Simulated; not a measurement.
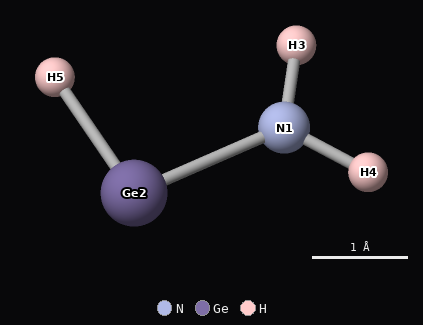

The input geometry (ball-and-stick view, seen at a tilt; atoms are numbered from 1 in the order of the input). Sticks mark near contacts. Bond lengths as drawn: Ge–H 1.60 Å, Ge–N 1.82 Å and H–N 1.02 Å.

## Single-point calculation of GeNH3

GeNH3, computed with B2PLYP/def2-TZVP, RKS.

The geometry was optimised with r2SCAN/def2-SVP.

Input file
```yaml
crystal:
  periodic: [false, false, false]
  atoms:
    - symbol: "N"
      position_ang: [-0.564201, 0.266669, -0.625096]
    - symbol: Ge
      position_ang: [0.316914, -0.365328, 0.832981]
    - symbol: H
      position_ang: [-0.658233, 1.241117, -0.899123]
    - symbol: H
      position_ang: [-1.034065, -0.355614, -1.277410]
    - symbol: H
      position_ang: [0.738684, 1.106056, 1.299148]
basis:
  gaussian: {orbitals: def2-TZVP}
hamiltonian: {xc: {name: B2PLYP}}
correlation: {frozen_orbitals: {Ge: 9, H: 0, "N": 1}}
```

Launch command:
```bash
dft run in.yaml --threads 1 --pin off --max-ram 3480MiB --events-out events.jsonl --progress --plain --runs-dir runs
```

Log
```
Functional definition: B2PLYP
  name "B2PLYP"
  parameter a = 0.53
  parameter c = 0.27
  exchange = (1 - a)*b88_x + a*exact_x
  correlation = (1 - c)*lyp_c + c*(mp2_os + mp2_ss)
671 factors; integrals over basis functions are off by at most 1.4e-3 eV
mean field evaluation 1: about -58037.4104 eV, gradient 5.0e1 eV
mean field evaluation 2: about -58037.4436 eV, gradient 5.0e1 eV
mean field evaluation 4: about -58042.0907 eV, gradient 5.6e0 eV
mean field evaluation 8: about -58042.1804 eV, gradient 5.6e-1 eV
mean field evaluation 16: about -58042.1808 eV, gradient 5.7e-5 eV
mean field -58042.18079526 eV, -2133.0108018227 hartree, gradient 6.7e-6 eV, S^2 0.000000; 0 other end points of the search recorded, 0 dependent functions left out
10 core orbitals not correlated: weight in the atoms' cores, before any rotation towards them, 1.000 or more for the frozen orbitals, at most 0.000 for the correlated occupied ones
reference -58042.18091727 eV, -2133.0108063064 hartree; 11, 11 occupied and 76, 76 virtual orbitals, 671 factors
second order -14.90131587 eV of doubles, -0.00000000 eV of singles
Total energy: -58046.20427255 eV, -2133.1586618860 hartree
```

Results in brief

- outcome: converged
- total energy: −2133.158662 hartree
- SCF energy: −2133.010806 hartree
- basis functions: 97
- SCF solution under orbital rotations: stable
- hardware: 1 thread of Arm Neoverse V2, 24 GiB of memory available, shared host
- wall time: 2.3 s
- peak memory: 0.14 GiB
